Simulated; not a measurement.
# Layer-resolved density of states of La/Os(0001)

The density of states of La/Os(0001), projected onto the atoms of each layer (LDA, 7 × 7 k-points in the plane). Symbols along the top name the layers, the dashed line is the Fermi level. The brightest or darkest 1 % of values share one colour.

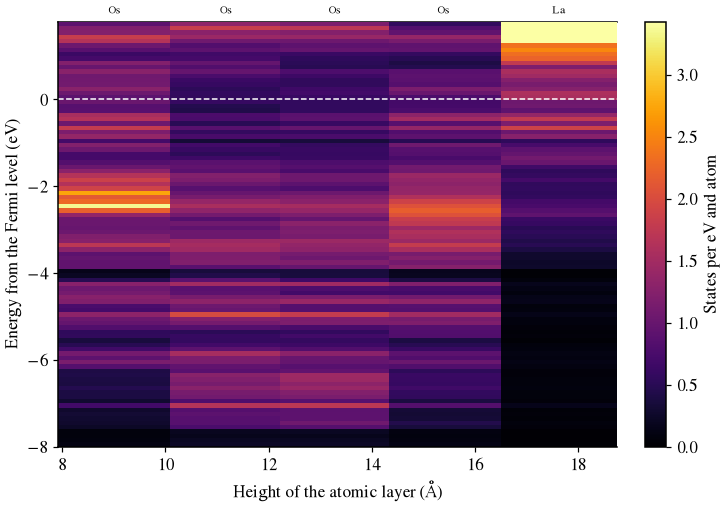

Within 1 eV of the Fermi level the La layer at 17.6 Å (one atom a cell, where full layers have four) has the most states, 1.35 per eV and atom, and the Os layers at 11.2 and 13.3 Å the fewest, 0.64. There is one La atom to 26.0 Å² of surface. La sits on the upper face alone, in fcc hollows; whether it would rather sit elsewhere isn't told here. The lower face is bare. Only some of the empty bands were computed, so the map stops below the last of them and may lack states near its top. Spin–orbit coupling is left out.

Measured cost: 4.8 min on 4 threads of Arm Neoverse V2, shared host (relaxation of atoms and DOS, LDA, LaOs16, 17 atoms, k-mesh 7×7×1, cutoff 420 eV).
